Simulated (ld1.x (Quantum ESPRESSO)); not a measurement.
## Pseudopotential generation for Cd

- system: cadmium (Cd, Z = 48), core [Kr] 4d10, reference valence 5s1.5 5p0.5, valence charge 2.
- method: PAW potential, PBE, scalar-relativistic, made with ld1.x (Quantum ESPRESSO) 7.5

The input:
```
 &input
   title='Cd', zed=48., rel=1, dft='PBE', iswitch=3,
   config='[Kr] 4d10 5s1.5 5p0.5 5d-2',
   nld=3, rlderiv=3.00, eminld=-2.0, emaxld=5.0, deld=0.02
 /
 &inputp
   pseudotype=3, lpaw=.true., tm=.true., lloc=-1, rcloc=1.90,
   nlcc=.false.,
   which_augfun='BESSEL', rmatch_augfun=1.75,
   file_pseudopw='Cd.UPF', file_wfcaegen='ae.wfc', file_wfcncgen='nc.wfc', file_beta='beta', file_chi='chi', file_wfcusgen='us.wfc'
 /
6
5S  1  0   1.50   0.00  2.05  2.55  0.0
5S  1  0   0.00   3.05  2.05  2.55  0.0
5P  2  1   0.50   0.00  2.00  2.75  0.0
5P  2  1   0.00   0.40  2.00  2.75  0.0
5D  3  2  -2.00   0.05  2.00  2.75  0.0
5D  3  2  -2.00   2.35  2.00  2.75  0.0
 &test
   configts(1)='5s1.5 5p0.5'
 /
```

Hardware: 1 CPU thread, shared host.

Command:
```bash
ld1.x < Cd.in > Cd.out
```

Log:
```
     Program LD1 v.7.5
     --------------------------- All-electron run ----------------------------

     Cd
     scalar relativistic calculation

     atomic number is 48.00
     dft =PBE   lsd =0 sic =0 latt =0  beta=0.20 tr2=1.0E-14
     Exchange-correlation= PBE
                           (   1   4   3   4   0   0   0)
     mesh =1239 r(mesh) =  99.86297 a.u. xmin = -7.00 dx = 0.01250
     1 Ry =  13.60569312 eV, c = 137.03599908

     n l     nl                  e(Ry)          e(Ha)          e(eV)
     1 0     1S 1( 2.00)     -1949.6847      -974.8424    -26526.8120
     2 0     2S 1( 2.00)      -289.5160      -144.7580     -3939.0661
     2 1     2P 1( 6.00)      -259.7825      -129.8913     -3534.5210
     3 0     3S 1( 2.00)       -54.0211       -27.0105      -734.9940
     3 1     3P 1( 6.00)       -44.2679       -22.1339      -602.2948
     4 0     4S 1( 2.00)        -7.8616        -3.9308      -106.9631
     4 1     4P 1( 6.00)        -4.9991        -2.4996       -68.0168
     3 2     3D 1(10.00)       -29.0069       -14.5035      -394.6596
     4 2     4D 1(10.00)        -0.9375        -0.4687       -12.7549
     5 0     5S 1( 1.50)        -0.4661        -0.2331        -6.3417
     5 1     5P 1( 0.50)        -0.1228        -0.0614        -1.6714

     final scf error:  8.7E-15 reached in  26 iterations

     Etot =  -11189.145746 Ry,   -5594.572873 Ha, -152236.083327 eV

     Ekin =   11643.306987 Ry,    5821.653493 Ha,  158415.261801 eV
     Encl =  -27050.374906 Ry,  -13525.187453 Ha, -368039.099835 eV
     Eh   =    4526.450258 Ry,    2263.225129 Ha,   61585.493147 eV
     Exc  =    -308.528085 Ry,    -154.264042 Ha,   -4197.738440 eV

     normalization and overlap integrals

     s(1S/1S) =  1.000000  <r> =   0.0304  <r2> =    0.0012  r(max) =   0.0196
     s(2S/2S) =  1.000000  <r> =   0.1317  <r2> =    0.0204  r(max) =   0.1112
     s(2P/2P) =  1.000000  <r> =   0.1149  <r2> =    0.0161  r(max) =   0.0888
     s(3S/3S) =  1.000000  <r> =   0.3583  <r2> =    0.1468  r(max) =   0.3259
     s(3P/3P) =  1.000000  <r> =   0.3571  <r2> =    0.1480  r(max) =   0.3178
     s(4S/4S) =  1.000000  <r> =   0.8792  <r2> =    0.8758  r(max) =   0.7916
     s(4P/4P) =  1.000000  <r> =   0.9602  <r2> =    1.0566  r(max) =   0.8427
     s(3D/3D) =  1.000000  <r> =   0.3347  <r2> =    0.1333  r(max) =   0.2668
     s(4D/4D) =  1.000000  <r> =   1.2844  <r2> =    2.0118  r(max) =   0.9790
     s(5S/5S) =  1.000000  <r> =   2.8513  <r2> =    9.4139  r(max) =   2.3194
     s(5P/5P) =  1.000000  <r> =   4.3928  <r2> =   23.2750  r(max) =   3.2505

     ------------------------ End of All-electron run ------------------------

     --------------------- Generating PAW atomic setup --------------------

      Generating local potential from pseudized AE potential:
      Matching radius rcloc =   1.9000

      Local pseudo, rcloc= 1.923 Estimated cut-off energy=     6.79 Ry

      Computing core charge for PAW:

       r > 2.26 : true rho core
       r < 2.26 : rho core = a sin(br)/r    a=   1.39  b=   1.19

      Integrated core pseudo-charge :   3.51
      Wfc-us  5S rcutus= 2.531  Estimated cut-off energy=     7.14 Ry
      Wfc-us  5S rcutus= 2.531  Estimated cut-off energy=    15.47 Ry
      Wfc-us  5P rcutus= 2.729  Estimated cut-off energy=     9.80 Ry
      Wfc-us  5P rcutus= 2.729  Estimated cut-off energy=    10.60 Ry
      Wfc-us  5D rcutus= 2.729  Estimated cut-off energy=    29.16 Ry
      Wfc-us  5D rcutus= 2.729  Estimated cut-off energy=    16.18 Ry

     Required augmentation: BESSEL   radius:    1.750000
     Suggested rho cutoff for augmentation:  31.99 Ry

 %%%%%%%%%%%%%%%%%%%%%%%%%%%%%%%%%%%%%%%%%%%%%%%%%%%%%%%%%%%%%%%%%%%%%%%%%%%%%%
     Error in routine new_paw_hamiltonian (1):
     negative rho
 %%%%%%%%%%%%%%%%%%%%%%%%%%%%%%%%%%%%%%%%%%%%%%%%%%%%%%%%%%%%%%%%%%%%%%%%%%%%%%

     stopping ...
```

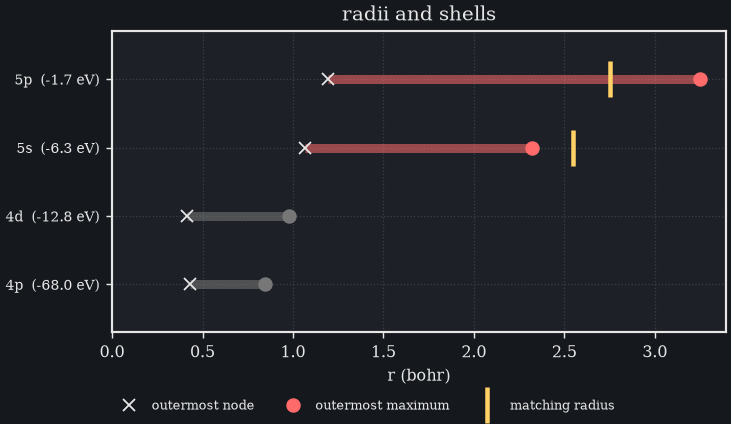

Fig. 1: Outer shells of the all-electron reference atom: each bar runs from the outermost node (or the nucleus) to the outermost maximum of u(r); the tick is the radius chosen for the pseudo-wave. Shells without a tick have no pseudo-wave of their own. Levels, nodes and maxima are from ld1.x, scalar-relativistic.

- Radii against the shells: 5s: 2.55 bohr, outside the maximum; 5p: 2.75 bohr, between node and maximum.

Outcome:

- outcome: ended with an error

Diagnosis:

The generator stopped with the message “new_paw_hamiltonian: negative rho”. In words: the spherical valence density built from the smooth waves and the augmentation charge turned negative at some radius.

Timing: the calculation behind this lasted 0.13 s of wall time on one thread (processor not recorded).
